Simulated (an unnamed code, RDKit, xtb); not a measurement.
# [C6H9]+: ranking a sample of isomers, part 2 of 2

A sample of isomers of [C6H9]+ (charge +1) is drawn. Aim: find which of them has the lowest free energy at 298.15 K, then its properties. The sample is small against all isomers, and the most stable one of this formula need not be in it.

xtb, the unnamed code and PySCF; isolated molecules. Earlier steps stand in the parts before.

### Step 9. The final energy

Each finalist gets a single point at CCSD(T)/def2-SVP + MP2/def2-TZVPP - MP2/def2-SVP.

c151a, CCSD(T)/def2-SVP:

input.yaml

```yaml
basis:
  gaussian:
    orbitals: def2-SVP
crystal:
  periodic: [false, false, false]
  atoms:
    - {symbol: C, position_ang: [-2.678364, 1.183002, -1.691726]}
    - {symbol: C, position_ang: [-1.503674, 0.842206, -0.884719]}
    - {symbol: C, position_ang: [-0.544000, 1.755018, -0.398672]}
    - {symbol: C, position_ang: [0.380695, 1.065585, 0.362738]}
    - {symbol: C, position_ang: [0.081595, -0.374484, 0.426215]}
    - {symbol: C, position_ang: [-1.175480, -0.529025, -0.427246]}
    - {symbol: H, position_ang: [-3.512517, 1.384110, -0.986669]}
    - {symbol: H, position_ang: [-3.011116, 0.351203, -2.329180]}
    - {symbol: H, position_ang: [-2.536946, 2.103855, -2.274809]}
    - {symbol: H, position_ang: [-0.539729, 2.829108, -0.596553]}
    - {symbol: H, position_ang: [1.238495, 1.525998, 0.865834]}
    - {symbol: H, position_ang: [0.946138, -0.972071, 0.075577]}
    - {symbol: H, position_ang: [-0.048735, -0.695243, 1.479360]}
    - {symbol: H, position_ang: [-1.033116, -1.188777, -1.305933]}
    - {symbol: H, position_ang: [-2.035639, -0.978412, 0.106222]}
total_charge: 1
correlation:
  method: ccsd_t
  frozen_orbitals: {C: 1, H: 0}
```

The run is started by

```sh
dft run input.yaml --threads 2 --pin off --max-ram 4350MiB --events-out events.jsonl --progress --plain --runs-dir runs
```

Log (excerpt; [...] marks lines left out):

```text
Warning: RAYON_NUM_THREADS=2 ignored (pool sized by the plan → 2); use --threads N
Functional definition: HF
  name "HF"
[...]
1347 factors; integrals over basis functions are off by at most 1.2e-3 eV
[...]
mean field -6313.67273562 eV, -232.0231934729 hartree, gradient 1.1e-6 eV, S^2 0.000000; 0 other end points of the search recorded, 0 dependent functions left out
6 core orbitals not correlated: weight in the atoms' cores, before any rotation towards them, 1.000 or more for the frozen orbitals, at most 0.000 for the correlated occupied ones
reference -6313.67273562 eV, -232.0231934729 hartree; 16, 16 occupied and 107, 107 virtual orbitals, 1347 factors
second order -21.38677526 eV of doubles, -0.00000000 eV of singles
cycle   1  -22.33790207 eV  change   -9.5e-1 eV  update   1.1e-1
[...]
cycle   9  -23.06738483 eV  change   -2.5e-5 eV  update   3.8e-5
perturbative correction -0.88309304 eV, -0.0324530706 hartree
Total energy: -6337.62321349 eV, -232.9033573003 hartree
```

Wall time 29 s (2 threads of Intel Xeon at 2.70GHz, shared host); peak memory 0.9 GiB.

### Step 10. c151a at MP2/def2-TZVPP

input.yaml: that of step 9 with these lines changed.

```diff
@@ -1,4 +1 @@
-basis:
-  gaussian:
-    orbitals: def2-SVP
 crystal:
@@ -21,5 +18,8 @@
     - {symbol: H, position_ang: [-2.035639, -0.978412, 0.106222]}
+basis:
+  gaussian:
+    orbitals: def2-TZVPP
 total_charge: 1
 correlation:
-  method: ccsd_t
+  method: mp2
   frozen_orbitals: {C: 1, H: 0}
```

The run is started by

```sh
dft run input.yaml --threads 2 --pin off --max-ram 4350MiB --events-out events.jsonl --progress --plain --runs-dir runs
```

Log:

```text
Warning: RAYON_NUM_THREADS=2 ignored (pool sized by the plan → 2); use --threads N
[... 2 set-up lines as earlier in the session ...]
  exchange = exact_x
  correlation = 0
1839 factors; integrals over basis functions are off by at most 9.1e-4 eV
mean field evaluation 1: about -6313.6772 eV, gradient 4.9e1 eV
mean field evaluation 2: about -6313.9952 eV, gradient 4.9e1 eV
mean field evaluation 4: about -6320.4781 eV, gradient 4.9e0 eV
mean field evaluation 8: about -6320.5905 eV, gradient 4.7e-1 eV
mean field -6320.59212449 eV, -232.2774763239 hartree, gradient 6.8e-6 eV, S^2 0.000000; 0 other end points of the search recorded, 0 dependent functions left out
6 core orbitals not correlated: weight in the atoms' cores, before any rotation towards them, 1.000 or more for the frozen orbitals, at most 0.000 for the correlated occupied ones
reference -6320.59212449 eV, -232.2774763239 hartree; 16, 16 occupied and 290, 290 virtual orbitals, 1839 factors
second order -25.90150918 eV of doubles, -0.00000000 eV of singles
Total energy: -6346.49363368 eV, -233.2293392298 hartree
```

Run time: 17 s. Hardware: 2 threads of Intel Xeon at 2.70GHz, shared host; peak memory 1 GiB.

### Step 11. c238a at CCSD(T)/def2-SVP

input.yaml

```yaml
crystal:
  periodic: [false, false, false]
  atoms:
    - {symbol: C, position_ang: [-1.890765, 1.972772, -3.240651]}
    - {symbol: C, position_ang: [-1.894014, 1.915788, -1.749669]}
    - {symbol: C, position_ang: [-1.787123, 0.773681, -0.943626]}
    - {symbol: C, position_ang: [-1.824720, 1.081281, 0.488783]}
    - {symbol: C, position_ang: [-1.973708, 2.597667, 0.539211]}
    - {symbol: C, position_ang: [-2.005121, 3.002141, -0.868204]}
    - {symbol: H, position_ang: [-1.053206, 2.587987, -3.604149]}
    - {symbol: H, position_ang: [-2.819014, 2.431745, -3.614319]}
    - {symbol: H, position_ang: [-1.799291, 0.971345, -3.680269]}
    - {symbol: H, position_ang: [-1.685854, -0.244853, -1.337762]}
    - {symbol: H, position_ang: [-0.916060, 0.697238, 0.997131]}
    - {symbol: H, position_ang: [-2.645740, 0.527098, 0.989056]}
    - {symbol: H, position_ang: [-1.155633, 3.118535, 1.079101]}
    - {symbol: H, position_ang: [-2.884033, 2.948479, 1.068680]}
    - {symbol: H, position_ang: [-2.105294, 4.046136, -1.190371]}
basis:
  gaussian: {orbitals: def2-SVP}
total_charge: 1
correlation: {method: ccsd_t, frozen_orbitals: {C: 1, H: 0}}
```

The run is started by

```sh
dft run input.yaml --threads 2 --pin off --max-ram 4350MiB --events-out events.jsonl --progress --plain --runs-dir runs
```

Log (excerpt; [...] marks lines left out):

```text
Warning: RAYON_NUM_THREADS=2 ignored (pool sized by the plan → 2); use --threads N
[... 2 set-up lines as earlier in the session ...]
[...]
1350 factors; integrals over basis functions are off by at most 1.3e-3 eV
[...]
mean field -6313.31321781 eV, -232.0099814370 hartree, gradient 1.8e-6 eV, S^2 0.000000; 0 other end points of the search recorded, 0 dependent functions left out; unrestricted orbitals would lower it
6 core orbitals not correlated: weight in the atoms' cores, before any rotation towards them, 1.000 or more for the frozen orbitals, at most 0.000 for the correlated occupied ones
reference -6313.31321781 eV, -232.0099814370 hartree; 16, 16 occupied and 107, 107 virtual orbitals, 1350 factors
second order -21.45917246 eV of doubles, -0.00000000 eV of singles
cycle   1  -22.37722414 eV  change   -9.2e-1 eV  update   1.1e-1
[...]
cycle  10  -23.12173523 eV  change    1.2e-5 eV  update   1.6e-5
perturbative correction -0.90455890 eV, -0.0332419264 hartree
Total energy: -6337.33951194 eV, -232.8929314608 hartree
```

Run time: 29 s. Hardware: 2 threads of Intel Xeon at 2.70GHz, shared host; peak memory 0.9 GiB.

For c238a the log finds that unrestricted Hartree-Fock orbitals lie lower, a sign to watch the closed-shell reference there.

### Step 12. The ranking

Energies in kcal/mol from c151a; G adds the thermal terms to the CCSD(T)/def2-SVP + MP2/def2-TZVPP - MP2/def2-SVP energy. The columns left of the relaxed level are at the tight-binding geometries.

| label | SMILES | spin | GFN2-xTB | HF/STO-3G | r2SCAN-D4/def2-SVP | r2SCAN-D4/def2-SVP, relaxed | HF/def2-SVP | MP2/def2-SVP | CCSD(T)/def2-SVP + MP2/def2-TZVPP - MP2/def2-SVP | G | share at equilibrium | T1 |
| --- | --- | --- | --- | --- | --- | --- | --- | --- | --- | --- | --- | --- |
| c151a | CC1=C[CH+]CC1 | singlet | 0.0 | 0.0 | 0.0 | 0.0 | 0.0 | 0.0 | 0.0 | 0.0 | 100.0 % | 0.014 |
| c238a | CC1=CCC[CH+]1 | singlet | 7.3 | 8.5 | 7.6 | 7.7 | 8.3 | 6.6 | 6.4 | 6.8 | < 0.1 % | 0.015 |
| c982a | Cc1c(C)[c+]1C | singlet | 24.8 | 19.3 | 15.5 | 15.7 | 8.3 | 10.7 | 15.3 | 11.6 | < 0.1 % | 0.009 |

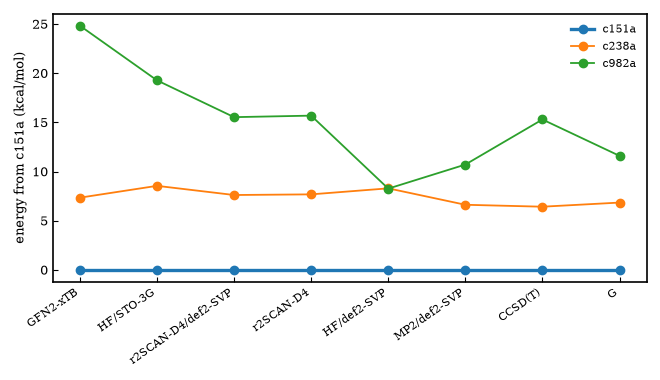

The finalists at each level, measured from c151a.

Lowest found: c151a, `CC1=C[CH+]CC1`, a singlet. Bond lengths: C1–C2 1.465 Å, C2–C3 1.411 Å, C3–C4 1.382 Å, C4–C5 1.472 Å, C2–C6 1.482 Å, C5–C6 1.527 Å, C1–H7 1.111 Å, C1–H8 1.100 Å, C1–H9 1.099 Å, C3–H10 1.092 Å, C4–H11 1.096 Å, C5–H12 1.108 Å, C5–H13 1.109 Å, C6–H14 1.108 Å, C6–H15 1.107 Å. Some angles: C1–C2–C3 125.8°, C1–C2–C6 124.2°, C3–C2–C6 110.0°, C2–C3–C4 108.8°, C3–C4–C5 112.1°, C4–C5–C6 104.0°, C2–C6–C5 105.1°, C2–C1–H7 107.1°, C2–C1–H8 112.7°, C2–C1–H9 112.6°.

```xyz
15

C    -2.6784    1.1830   -1.6917
C    -1.5037    0.8422   -0.8847
C    -0.5440    1.7550   -0.3987
C     0.3807    1.0656    0.3627
C     0.0816   -0.3745    0.4262
C    -1.1755   -0.5290   -0.4272
H    -3.5125    1.3841   -0.9867
H    -3.0111    0.3512   -2.3292
H    -2.5369    2.1039   -2.2748
H    -0.5397    2.8291   -0.5966
H     1.2385    1.5260    0.8658
H     0.9461   -0.9721    0.0756
H    -0.0487   -0.6952    1.4794
H    -1.0331   -1.1888   -1.3059
H    -2.0356   -0.9784    0.1062
```

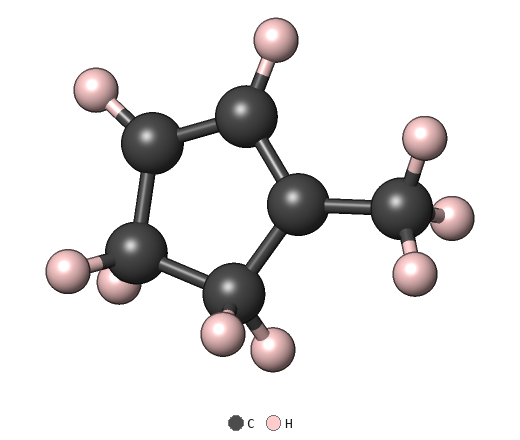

The lowest structure found, seen from a chosen angle (carbon dark grey, hydrogen pink).

### Step 13. Summary of results

This closing draws on all 2 parts.

| quantity | value |
| --- | --- |
| lowest structure found | CC1=C[CH+]CC1, singlet |
| next finalist | CC1=CCC[CH+]1, singlet, 6.8 kcal/mol higher in G |
| share at equilibrium, among the finalists | 100.0 % |
| funnel | 25 starts, 23 minima at GFN2-xTB, 10 screening runs, 3 relaxed, 3 ranked |

The lowest structure found is `CC1=C[CH+]CC1`. Among the finalists first place is clear (6.8 kcal/mol); structures outside the list aren't covered. GFN2-xTB, HF/STO-3G, r2SCAN-D4/def2-SVP, r2SCAN-D4/def2-SVP, relaxed, HF/def2-SVP and MP2/def2-SVP already put its bonding pattern lowest among the structures in one piece. The search is not exhaustive (a finite list of starts, one conformer a finalist), so a lower isomer can't be ruled out. Only 14 drawn patterns were tried, so whole families of isomers are missing, and the result ranks this sample alone.
